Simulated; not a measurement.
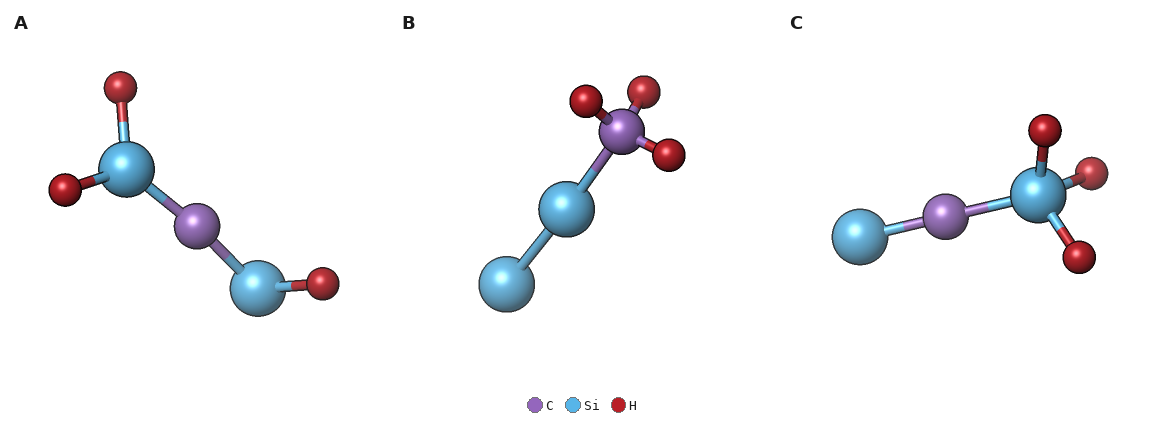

3 stationary structures of one formula. State: charge −1, singlet. Geometries: PBE0-D4/def2-TZVPD. Electronic energies: RHF-CCSD(T) (frozen core)/def2-TZVPPD, without zero-point energy. No frequency run is at hand to confirm each as a minimum.

**Rank them by energy, lowest first.**

C is lowest; B lies 0.283 eV above it, A lies 1.289 eV above it.

Run times: 3 timed runs behind this (CCSD(T)/def2-TZVPPD; inputs of 6 atoms) took 24 to 28 s of wall time each, on 2 threads of Arm Neoverse V2. The hosts were shared, so the times are rough. The program was a development build.
